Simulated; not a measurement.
## BiBr3 (model cell, started as ReO3 type): a soft mode frozen in

Wanted: the energy along a soft mode of BiBr3 (model cell, started as ReO3 type) and the structure at the end.

Calculated with an electronic-structure code; DFT PBEsol, scalar-relativistic, plane waves, PAW.

The structure was built from a prototype and need not be the compound's stable phase.

In doubt: the program warns that the response may not be converged on this k-mesh (step 2), which bears on the force constants and all frequencies.

### 1. The starting structure

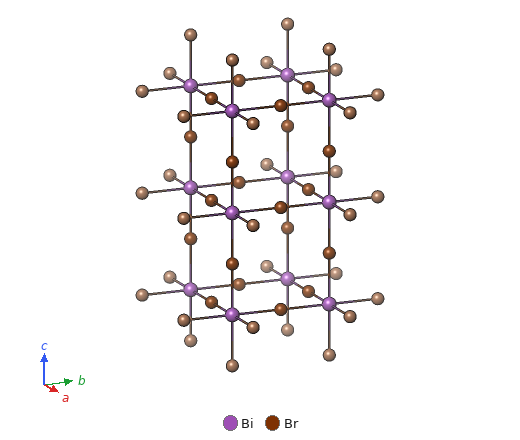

The cell as given, slightly off an axis (bismuth purple, bromine brown). 1×1×2 cells are drawn. Some periodic images of atoms are drawn too.

Structure file:

```cif
data_structure
_symmetry_space_group_name_H-M 'P 1'
_symmetry_Int_Tables_number 1
_cell_length_a 5.6510
_cell_length_b 5.6510
_cell_length_c 5.6510
_cell_angle_alpha 90.000
_cell_angle_beta 90.000
_cell_angle_gamma 90.000
_cell_volume 180.46
loop_
_atom_site_label
_atom_site_type_symbol
_atom_site_fract_x
_atom_site_fract_y
_atom_site_fract_z
_atom_site_occupancy
Bi1 Bi 0.00000 0.00000 0.00000 1
Br2 Br 0.50000 0.00000 0.00000 1
Br3 Br 0.00000 0.50000 0.00000 1
Br4 Br 0.00000 0.00000 0.50000 1
```

### 2. The dispersion

The cell comes from relaxations at this level that are not shown. The mesh has a single point along some directions, so zone-edge points there are not solved. Linear response on a 1×1×1 q mesh gives force constants as far as a supercell of that size would.

input.yaml reads:

```yaml
crystal:
  lattice:
    - [5.6510425019, 0.0, 0.0]
    - [0.0, 5.6510425019, 0.0]
    - [0.0, 0.0, 5.6510425019]
  atoms:
    - { symbol: Bi, position: [0.0, 0.0, 0.0] }
    - { symbol: Br, position: [0.5, 0.0, 0.0] }
    - { symbol: Br, position: [0.0, 0.5, 0.0] }
    - { symbol: Br, position: [0.0, 0.0, 0.5] }
kpoints:
  mp_grid: { grid: [6, 6, 6] }
hamiltonian:
  xc: pbesol
scf:
  occupations: { method: fixed }
output:
  eigenvalues: true
phonons:
  method: dfpt
  dielectric: true
  rigid_motions: translations
  raman: true
  qmesh: [1, 1, 1]
  temperatures: { t_max: 1000, t_step: 50 }
  qpath:
    path:
      - [[0.0, 0.0, 0.0], [0.0, 0.5, 0.0], [0.5, 0.5, 0.0], [0.0, 0.0, 0.0], [0.5, 0.5, 0.5], [0.0, 0.5, 0.0]]
      - [[0.5, 0.5, 0.5], [0.5, 0.5, 0.0]]
    npoints: 10
```

On the command line:

```console
dft run input.yaml --threads 4 --pin off --max-ram 7168MiB --backend cpu --events-out ev --progress --plain --runs-dir out
```

Numbers of over 12 decimals in the logs are rounded to 6 here.

What it wrote:

```text
Engine: dft, aarch64-unknown-linux-gnu
Pseudopotentials: kind: paw
Pseudopotential: Bi, paw, valence charge 15, recommended cutoff 420 eV (normal), Bi.paw
Pseudopotential: Br, paw, valence charge 7, recommended cutoff 420 eV (normal), Br.paw
Functional definition: PBEsol
  exchange = pbesol_x
  correlation = pbesol_c
Crystal: 4 atoms, lattice volume = 180.462 Å³
Basis set: ecut = 420 eV, 3575 PW (Γ), exchange–correlation on 80×80×80 points (8 copies of the dense FFT grid, shifted against one another)
Bands: 22, of which v1, the nominal top of the filled ones, is band 18 counted from 1 (17 counted from 0)
Symmetry: 48 space group operations
k-points: 80 of 216 (irreducible under 2 space group operations, time reversal used)
Non-local potential: Bi, projectors of the file, l = 0: 2, l = 1: 2, l = 2: 2, l = 3: 2
Non-local potential: Br, projectors of the file, l = 0: 2, l = 1: 2, l = 2: 2
PAW form: soft (Blöchl's): semilocal exchange-correlation on the pseudo side does not see the compensation charge
PAW frozen core: Bi, regenerated for the run's functional, and the local potential with it (the file was generated under x = pbe(κ = 0.804, μ = 0.219515), c = pbe(β = 0.066725))
PAW frozen core: Br, regenerated for the run's functional, and the local potential with it (the file was generated under x = pbe(κ = 0.804, μ = 0.219515), c = pbe(β = 0.066725))
PAW one-centre angular grid: Bi, 590 points (default); XC on 64 Gauss nodes
PAW one-centre angular grid: Br, 110 points (default); XC on 64 Gauss nodes
Initial density: superposition of atomic densities (neutral atoms: chi_scale 0, normalization atom), corrected by the library's trained network
Initial wavefunctions: pseudopotential atomic-orbital guess
Functional: x = pbesol(κ = 0.804, μ = 0.123457), c = pbesol(β = 0.046)
SCF iter   1: F=—  HF=-20453.763866 eV  |F-HF|=—  |Δ(HF+E_count)|=         —  Δρ=1.80e-3  dr2=7.94e-3  ethr=1.77e-3  ⟨swp⟩=5.1  Hψ=7764  notcnv=0  defer=133
preconditioner: auto → Resta (q_TF=auto, 2.086 Å⁻¹)  ε∞=3.2  [insulator: Δε(μ)=0.579 eV  Ē_g=9.600 eV  n_scr=26 (ndim 8)  ℏωp=14.1 eV  f_vac=0.265  ε∞_Penn≈3.2  vacuum switching on, ρ_ref=6.7e-3 e/Å³]
SCF iter   2: F=—  HF=-20453.766817 eV  |F-HF|=—  |Δ(HF+E_count)|=   2.95e-3  Δρ=9.28e-4  dr2=2.36e-3  ethr=2.21e-5  ⟨swp⟩=3.3  Hψ=4281  notcnv=0  defer=151
SCF iter   3: F=—  HF=-20453.768193 eV  |F-HF|=—  |Δ(HF+E_count)|=   1.38e-3  Δρ=2.44e-4  dr2=1.26e-4  ethr=6.56e-6  ⟨swp⟩=3.1  Hψ=3376  notcnv=0  defer=151
SCF iter   4: F=—  HF=-20453.768219 eV  |F-HF|=—  |Δ(HF+E_count)|=   2.57e-5  Δρ=6.81e-5  dr2=1.51e-5  ethr=3.49e-7  ⟨swp⟩=2.7  Hψ=2784  notcnv=0  defer=134
SCF iter   5: F=—  HF=-20453.768222 eV  |F-HF|=—  |Δ(HF+E_count)|=   3.68e-6  Δρ=2.15e-5  dr2=1.26e-6  ethr=4.21e-8  ⟨swp⟩=2.0  Hψ=2727  notcnv=0  defer=120
SCF iter   6: F=—  HF=-20453.768226 eV  |F-HF|=—  |Δ(HF+E_count)|=   3.19e-6  Δρ=5.55e-6  dr2=9.82e-8  ethr=3.49e-9  ⟨swp⟩=2.6  Hψ=3220  notcnv=0  defer=113
SCF iter   7: F=—  HF=-20453.768226 eV  |F-HF|=—  |Δ(HF+E_count)|=   7.46e-8  Δρ=1.70e-6  dr2=4.44e-9  ethr=2.73e-10  ⟨swp⟩=2.0  Hψ=3200  notcnv=0  defer=113
SCF iter   8: F=-20453.768226 eV  HF=-20453.768226 eV  |F-HF|=0.00e0  |Δ(HF+E_count)|=   1.85e-9  Δρ=2.02e-7  dr2=8.86e-11  ethr=1.00e-12  ⟨swp⟩=11.9  Hψ=15001  notcnv=0
SCF 1 converged in 8 iterations: F = -20453.768226 eV  dr2 = 8.86e-11
  greatest PAW one-centre occupation: 0.990 electrons in one spin orbital (limit 2), on the Bi atom at site 0 (counted from 0), in its partial waves of l = 2
DFPT response loops at Γ: preconditioner auto → none (the input reference at scf.mixing.eps_inf says where Resta's filter doesn't serve); β = 0.50; Broyden in place of MSR1
── the response to a field inside a basis, on 8×8×8 k-points: an SCF that follows is theirs, and a resumed run solves both again ──
Bands: 19, of which v1, the nominal top of the filled ones, is band 18 counted from 1 (17 counted from 0)
k-points: 20
Initial density: handed on by an earlier stage of this run
Initial wavefunctions: pseudopotential atomic-orbital guess (no wavefunctions were taken with the density)
Eigensolver: Dense (20 Hₖ)
SCF iter   1: F=—  HF=-20453.776725 eV  |F-HF|=—  |Δ(HF+E_count)|=         —  Δρ=2.91e-4  dr2=1.34e-4  ethr=1.00e-1
preconditioner: auto → Resta (q_TF=auto, 2.086 Å⁻¹)  ε∞=4.3  [insulator: Δε(μ)=0.692 eV  Ē_g=7.713 eV  n_scr=26 (ndim 8)  ℏωp=14.1 eV  f_vac=0.267  ε∞_Penn≈4.3]
SCF iter   2: F=—  HF=-20453.776693 eV  |F-HF|=—  |Δ(HF+E_count)|=   3.26e-5  Δρ=1.31e-4  dr2=2.16e-5  ethr=3.73e-7
SCF iter   3: F=—  HF=-20453.776687 eV  |F-HF|=—  |Δ(HF+E_count)|=   5.35e-6  Δρ=1.76e-5  dr2=3.93e-7  ethr=6.01e-8
SCF iter   4: F=—  HF=-20453.776687 eV  |F-HF|=—  |Δ(HF+E_count)|=   2.46e-8  Δρ=2.93e-6  dr2=1.46e-8  ethr=1.09e-9
SCF iter   5: F=—  HF=-20453.776687 eV  |F-HF|=—  |Δ(HF+E_count)|=   6.02e-9  Δρ=5.15e-7  dr2=9.21e-10  ethr=4.06e-11
SCF iter   6: F=-20453.776687 eV  HF=-20453.776687 eV  |F-HF|=5.09e-11  |Δ(HF+E_count)|=  2.36e-10  Δρ=1.39e-7  dr2=9.22e-11  ethr=2.56e-12
SCF 1 converged in 6 iterations: F = -20453.776687 eV  dr2 = 9.22e-11
DFPT response loops at Γ: mixed as the last ones told, above
DFPT response loops at Γ: mixed as the last ones told, above
WARN: field response: ε∞ stands inside a basis, on 8×8×8 points; the force constants stand on the 6×6×6 k-mesh, whose period is 8.03 times the interband length at k = (-0.5000, -0.5000, -0.5000), direct gap 0.594 eV, under 14: take them and everything formed from them as unconverged, and compare with a denser kpoints.mp_grid
SCF converged after 8 iterations
Free energy (F): -20453.768226 eV
Harris-Foulkes:  -20453.768226 eV  (|F-HF|=0.00e0)
Internal energy: -20453.768226 eV  (E = F + TS)
E sigma→0 (E₀):  -20453.768226 eV
Fermi energy:    0.988953 eV
--- Per-component energies (eV) ---
  E_band       = -337.864940
  E_kinetic    = 699.532239
  E_local      = -3439.800189  (includes V_loc(G=0)·N_el)
  E_nonlocal   = 776.893085
  E_hartree    = 1201.117895
  E_xc         = -933.745254
  E_vxc        = -453.894043  (∫ρ·V_xc dr)
  E_paw        = -17118.183414  (= ΣΔE_a)
  E_vpaw       = -322.831416  (= ΣTr[D̂ρ^β])
  E_aug_tail   = -0.000431  (compensation charges beyond the density's cutoff)
  E_ewald      = -1639.948720
  E_core_change = 0.366563  (= ΣΔE_core)
  E_smearing   = -0.000000  (= −TS)
  E_closure    = 0.000000  (closes the sum)
  Σ components = -20453.768226   (vs F -20453.768226, Δ=0.00e0)
--- Band table (eV; the first three rows and the last of 80) ---
  k-point 0: bands = [... 14 lower, -0.2852, -0.2682, -0.2682, -0.2682, 6.0402, 6.7556, 6.7556, 6.7556]
  k-point 1: bands = [... 14 lower, -0.3204, -0.2913, -0.2744, -0.2744, 5.6990, 6.2998, 6.5501, 6.5501]
  k-point 2: bands = [... 14 lower, -0.3782, -0.3367, -0.2714, -0.2714, 3.8239, 6.3407, 6.3407, 6.8858]
  k-point 79: bands = [... 14 lower, 0.3096, 0.3096, 0.3096, 0.9890, 1.5832, 1.5832, 1.5832, 7.2408]
--- Phonons (Γ-DFPT): 3 representative perturbations + reference, on 80 of 216 k-points (Σ response iterations 9) ---
  k mesh reduced under 2 symmetry operations, with k and −k counted as one. Each operation leaves every solved perturbation unchanged. A smaller set is not considered because the run solves the response to a homogeneous field
  ASR residual: 4.401e-4 → 0.000e0 eV/Å²; symmetrization residual: 2.053e-5 eV/Å²
  ASR residual per site (eV/Å²): 5.40e-5 4.40e-4 4.40e-4 4.40e-4
  Γ frequencies (cm⁻¹): -53.89 -53.89 -53.89 -14.08 -14.08 -14.08 0.00 0.00 0.00 49.46 49.46 49.46
  ε∞ (high-frequency dielectric tensor):
        8.325719    -0.000000     0.000000
       -0.000000     8.325719     0.000000
        0.000000     0.000000     8.325719
  softest optical mode at Γ: -53.89 cm⁻¹; the repairs (sum rule, projections) moved no ω² at Γ by more than (1.53 cm⁻¹)²
  Born effective charges Z* (e; rows j = field, columns β = displacement):
    site 0:
         7.78736    0.00000    0.00000
        -0.00000    7.78736    0.00000
         0.00000    0.00000    7.78736
    site 1:
        -7.05648   -0.00000    0.00000
         0.00000   -0.36544    0.00000
         0.00000    0.00000   -0.36544
    site 2:
        -0.36544   -0.00000   -0.00000
         0.00000   -7.05648    0.00000
         0.00000    0.00000   -0.36544
    site 3:
        -0.36544    0.00000    0.00000
        -0.00000   -0.36544    0.00000
         0.00000    0.00000   -7.05648
  Z* charge neutrality: 4.502e-4 e pre-enforcement
  solved inside a basis spanned on kpoints, on 8×8×8 k-points transformed towards the longest dipole: ε∞ is read to err by 4.0e-2, Z* by 8.0e-2 e (field_mesh: kpoints solves on kpoints); Z* is corrected for what the basis lacks
  Raman tensors (in the event stream and the table raman_tensors.tsv): an entry may err by 3.0e-2 Å², one of the second-order susceptibility by 4.1e-18 pm/V (basis, points and sum rule); their sum over the sites missed zero by 2.982e-19 Å² ahead of its enforcement
  optical modes at Γ without the LO–TO term, one row a degenerate level:
      ω (cm⁻¹)  modes    IR ((D/Å)²/amu)  static Raman (Å⁴/amu)  depolarisation
        -53.89      3            38.1628                 0.0000               —
        -14.08      3             0.0000                 0.0000               —
         49.46      3            25.2841                 0.0000               —
  optical modes at Γ + LO–TO along q̂ = [1.0000, 0.0000, 0.0000]:
      ω (cm⁻¹)  modes    IR ((D/Å)²/amu)  static Raman (Å⁴/amu)  depolarisation
        -53.89      2            25.4418                 0.0000               —
        -14.08      3             0.0000                 0.0000               —
          8.88      1             0.1692                 0.0000               —
         49.46      2            16.8561                 0.0000               —
        171.71      1            20.9798                 0.0000               —
  optical modes at Γ + LO–TO along q̂ = [0.0000, 1.0000, 0.0000]:
      ω (cm⁻¹)  modes    IR ((D/Å)²/amu)  static Raman (Å⁴/amu)  depolarisation
        -53.89      2            25.4418                 0.0000               —
        -14.08      3             0.0000                 0.0000               —
          8.88      1             0.1692                 0.0000               —
         49.46      2            16.8561                 0.0000               —
        171.71      1            20.9798                 0.0000               —
  optical modes at Γ + LO–TO along q̂ = [0.0000, 0.0000, 1.0000]:
      ω (cm⁻¹)  modes    IR ((D/Å)²/amu)  static Raman (Å⁴/amu)  depolarisation
        -53.89      2            25.4418                 0.0000               —
        -14.08      3             0.0000                 0.0000               —
          8.88      1             0.1692                 0.0000               —
         49.46      2            16.8561                 0.0000               —
        171.71      1            20.9798                 0.0000               —
--- Phonons (arbitrary-q DFPT): 1 irreducible q on the 1×1×1 mesh ---
  q = [0.0000, 0.0000, 0.0000] (star 1, of the zone-centre solve; hermiticity 3.41e-5, symmetrization 4.85e-6): -53.89 -53.89 -53.89 -14.08 -14.08 -14.08 0.00 0.00 0.00 49.46 49.46 49.46
  sum rule: each row above includes the acoustic sum rule's correction from the zone centre's row sums; it moved no ω² by more than (1.22 cm⁻¹)²
  mesh force constants: q→R imaginary residual 0.00e0; ASR residual 4.401e-4 → 0.000e0 eV/Å²; symmetrization residual 4.441e-16 eV/Å²
  interpolated dispersion: 63 rows × 12 modes
  density of states and harmonic sums: on the 11×11×11 q-mesh, interpolated from the force constants of a 1×1×1 supercell (with the dipole–dipole term)
  largest difference from the sums on the solved wave vectors: F 4.30e-1 eV, S 5.61e-4 and C_V 1.31e-4 eV/K
  zero-point energy: 0.019642 eV/cell   skipped modes (ω ≤ 0): 417, of them read as no rigid motion or as one in doubt: 414 (7.477e0 modes/cell left out, lowest -123.28 cm⁻¹)   left out of the sums: 6.23e-1 of the cell's modes: C_V's classical limit lies that fraction below 3 k_B per atom; for a crystal, a wire or a layer, F and S can be off by more, and a phonons.interpolated_qmesh denser along its periods is the remedy for the sampling
```

The job ended after 7.8 min (4 threads of Arm Neoverse N1, shared host; peak memory 1.6 GiB; 22 min of CPU time).

This step gave:

- gap on the k-mesh: 0.5943 eV
- volume per atom: 45.12 Å³
- sum-rule residual before enforcement: 4.40e-4 eV/Å²
- miss of the charge sum rule: 4.50e-4 e
- estimated error of the dielectric tensor: 0.04045
- estimated error of the Born charges: 0.07954 e
- point group: m-3m
- highest optical mode at the zone centre (no LO-TO term): 49.46 cm⁻¹
- lowest optical zone-centre mode: -53.89 cm⁻¹
- mean high-frequency dielectric constant: 8.326
- largest Born charge (third of the trace): 7.787 e
- top of the zone-centre spectrum with the field: 171.7 cm⁻¹
- lowest mode on the q mesh (acoustic modes at Γ apart): -53.89 cm⁻¹
- highest frequency at a solved wavevector (no LO-TO term at Γ): 49.46 cm⁻¹

Frequencies (cm⁻¹) solved at each irreducible wavevector; negative means imaginary. Frequencies by wavevector, by row:

| q in reciprocal lattice units | star | mode 1 | mode 2 | mode 3 | mode 4 | mode 10 | mode 11 | mode 12 |
| --- | --- | --- | --- | --- | --- | --- | --- | --- |
| 0 0 0 | 1 | -53.9 | -53.9 | -53.9 | -14.1 | 49.5 | 49.5 | 49.5 |

Symmetry leaves 1 wavevectors to solve. The lowest mode among them, the acoustic zeros apart, lies at Γ and is imaginary, 53.9i cm⁻¹, so the energy falls along it.

The log warns of the k mesh: “the force constants stand on the 6×6×6 k-mesh, whose period is 8.03 times the interband length at k = (-0.5000, -0.5000, -0.5000), direct gap 0.594 eV, under 14: take them and everything formed from them as unconverged”.

### 3. The mode frozen in, largest atomic shift 0 Å

The mode followed lies at Γ with frequency 53.9i cm⁻¹ and is 3-fold degenerate, the softest among the wavevectors solved. At small amplitude the distorted cell has space group no. 160 by a symmetry search on the positions. The undistorted cell that holds it gives the zero of energy on the same k mesh.

input.yaml, the sections that differ from step 2:

```yaml
scf:
  occupations: { method: gaussian, width: 0.02 }
output:
  forces: true
  stress: true
  eigenvalues: true
# crystal, kpoints, hamiltonian: as in step 2
# phonons: removed
```

What it wrote:

```text
[...]
Crystal: 4 atoms, lattice volume = 180.462 Å³
Basis set: ecut = 420 eV, 3575 PW (Γ), exchange–correlation on 80×80×80 points (8 copies of the dense FFT grid, shifted against one another)
Bands: 22, of which v1, the nominal top of the filled ones, is band 18 counted from 1 (17 counted from 0)
Symmetry: 48 space group operations
[...]
k-points: 20 of 216
[...]
--- Band table (eV; the first three rows and the last of 20) ---
  k-point 0: bands = [... 14 lower, -0.2851, -0.2682, -0.2682, -0.2682, 6.0401, 6.7556, 6.7556, 6.7556]
  k-point 1: bands = [... 14 lower, -0.3204, -0.2913, -0.2744, -0.2744, 5.6990, 6.2998, 6.5501, 6.5501]
  k-point 2: bands = [... 14 lower, -0.3782, -0.3366, -0.2714, -0.2714, 3.8239, 6.3407, 6.3407, 6.8858]
  k-point 19: bands = [... 14 lower, 0.3097, 0.3097, 0.3097, 0.9890, 1.5832, 1.5832, 1.5832, 7.2407]
[key lines of the parts left out:]
SCF converged after 7 iterations
Free energy (F): -20453.768226 eV
Fermi energy:    1.285731 eV
P = ⅓ Tr σ = -0.0018 GPa (-0.018 kbar)
```

The job ended after 5.3 s (4 threads; peak memory 0.46 GiB; 11 s of CPU time).

This step gave:

- pressure: -0.001846 GPa
- energy from the undistorted cell: 0 meV/atom

At this level the gap is 0.59 eV on the k-mesh of the self-consistent run, which can miss the band edges.

### 4. The mode frozen in, largest atomic shift 0.14 Å

The atoms are moved along the unstable eigenvector, the largest shift by 0.14 Å, with the cell fixed.

input.yaml, the sections that differ from step 3:

```yaml
crystal:
  lattice:
    - [5.6510425019, 0.0, 0.0]
    - [0.0, 5.6510425019, 0.0]
    - [0.0, 0.0, 5.6510425019]
  atoms:
    - { symbol: Bi, position: [0.0143033852, -0.0143033852, -0.0143033852] }
    - { symbol: Br, position: [0.4872941543, 0.0123515673, 0.0123515673] }
    - { symbol: Br, position: [-0.0123515673, 0.5127058457, 0.0123515673] }
    - { symbol: Br, position: [-0.0123515673, 0.0123515673, 0.5127058457] }
# kpoints, hamiltonian, scf, output: as in step 3
```

What it wrote:

```text
[...]
Crystal: 4 atoms, lattice volume = 180.462 Å³
Basis set: ecut = 420 eV, 3575 PW (Γ), exchange–correlation on 80×80×80 points (8 copies of the dense FFT grid, shifted against one another)
Bands: 22, of which v1, the nominal top of the filled ones, is band 18 counted from 1 (17 counted from 0)
Symmetry: 6 space group operations
[...]
k-points: 32 of 216 (time reversal used)
[...]
P = ⅓ Tr σ = 0.7216 GPa (7.216 kbar)
--- Band table (eV; the first three rows and the last of 32) ---
  k-point 0: bands = [... 14 lower, -0.2845, -0.2827, -0.2827, -0.2709, 5.9065, 6.2346, 6.6797, 6.6797]
  k-point 1: bands = [... 14 lower, -0.3190, -0.3184, -0.2970, -0.2742, 5.6136, 6.1533, 6.4492, 6.5744]
  k-point 2: bands = [... 14 lower, -0.3761, -0.3587, -0.3034, -0.2689, 4.0014, 6.1190, 6.4456, 6.8770]
  k-point 31: bands = [... 14 lower, 0.2729, 0.2729, 0.2857, 1.0386, 1.8149, 1.9874, 1.9874, 7.2078]
[key lines of the parts left out:]
SCF converged after 6 iterations
Free energy (F): -20453.782799 eV
Fermi energy:    1.426748 eV
```

It took 8.3 s on 4 threads; peak memory 0.45 GiB; 23 s of CPU time.

This step gave:

```
pressure                         : 0.7216 GPa
gap on the k-mesh                : 0.7763 eV
energy from the undistorted cell : -3.643 meV/atom
```

The energy, extrapolated to zero smearing, is -3.64 meV/atom against the undistorted cell.

The run ends at a pressure of 0.72 GPa, with forces up to 0.14 eV/Å.

### 5. Energy along the mode, all amplitudes (two of the runs are shown above)

An imaginary frequency means negative curvature, so the energy should fall and then rise again as anharmonic terms take over.

Numbers from this step:

```
depth at the lowest point sampled  : 3.643 meV/atom
largest atomic shift at that point : 0.14 Å
```

The energy from the parent by largest atomic shift:

| largest atomic shift (Å) | energy from the parent (meV/atom) |
| --- | --- |
| 0.0000 | 0 |
| 0.0400 | -0.786 |
| 0.0800 | -2.58 |
| 0.1400 | -3.64 |
| 0.2200 | 9.38 |

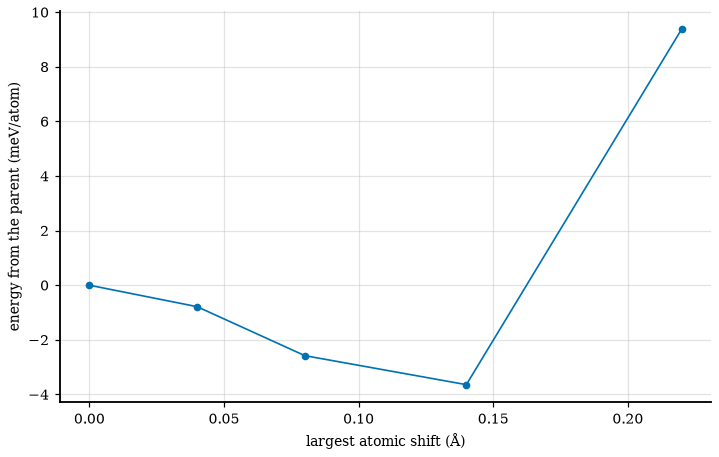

Energy from the parent, plotted against largest atomic shift.

Displacement at unit largest shift by atom:

| atom | x (Å) | y (Å) | z (Å) | size |
| --- | --- | --- | --- | --- |
| Bi1 | 0.577 | -0.577 | -0.577 | 0.999 |
| Br2 | -0.513 | 0.499 | 0.499 | 0.872 |
| Br3 | -0.499 | 0.513 | 0.499 | 0.872 |
| Br4 | -0.499 | 0.499 | 0.513 | 0.872 |

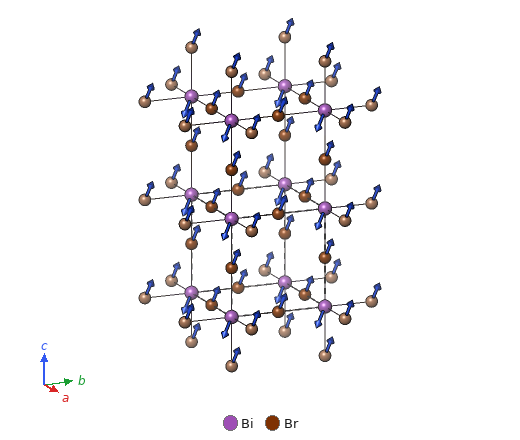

Displacement at unit largest shift as arrows, the longest 0.999 Å. 1×1×2 cells are drawn. Some periodic images of atoms are drawn too.

The lowest of the steps tried is at 0.14 Å, 3.64 meV/atom below the parent; the bottom of the well need not coincide with a step.

(Part 1 of 3 ends here.)

[Logs are printed without paths, hosts, clocks, repeated set-up lines and the standing remarks that a program may print on its own settings, such as how far it seeks lower states.]

[Hosts, paths, dates, database ids (printed as entryN), source tags and the programs' standing remarks are cut or masked in the printed files.]
